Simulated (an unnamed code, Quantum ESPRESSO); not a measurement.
# O on hollow sites of W(110): the work function of the upper face at a withheld member of a series

Method. Quantum ESPRESSO 7.5, PBE, GBRV ultrasoft. Slabs of 3 layers, covered on the upper face; adsorbates and the top layer relax in a periodic cell, the rest is held (the clean slab relaxes both outer layers); a run under open boundaries (ESM, bc1) gives both vacuum levels. Cells of one to 9 surface sites carry the coverages, on meshes of like density; cold smearing of 0.02 Ry. The slabs take the lattice constants of the bulk relaxed by the same program. The series steps the coverage.

```tsv
coverage	work function of the upper face (eV)
0 ML	4.838
0.1111 ML	4.855
0.1667 ML	4.879
0.25 ML	4.871
0.3333 ML	5.107
0.6667 ML	5.708
0.75 ML	5.673
1 ML	6.279
```

One more run was made and is withheld. What is the work function of the upper face at 0.5 ML?

By hand: The rows at 0.3333 ML and 0.6667 ML give a slope of (5.708 − (5.107))/(0.6667 − (0.3333)) = 1.803, so a straight line gives 5.408 eV. A parabola through these and the row at 0.25 ML gives 5.476 eV.

**Check.** 5.183 eV. The line misses by +0.225 and the parabola by +0.293 eV. Neither catches the point well; the series is not smooth on this step.

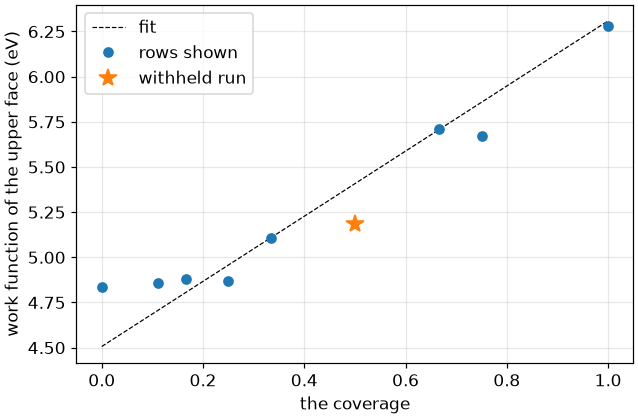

The rows shown, the fit and the withheld run.

Caveats: Thin slabs, one site and one ordered pattern a coverage; no reconstruction or subsurface sites; meshes differ a little between cells.

Measured cost of this study's runs, whether or not they are used above (Quantum ESPRESSO's pw.x, PBE, 3 to 28 atoms, k-mesh 3×3×1 to 9×9×1, cutoff 40 Ry), all on 8 MPI ranks of Arm Neoverse V1, shared host:

| run | runs | wall time |
| --- | --- | --- |
| relaxation of atoms | 9 | 62 s to 82 min each |
| SCF | 9 | 25 s to 16 min each |

[Logs are printed without paths, hosts, clocks, repeated set-up lines and the standing remarks that a program may print on its own settings, such as how far it seeks lower states.]
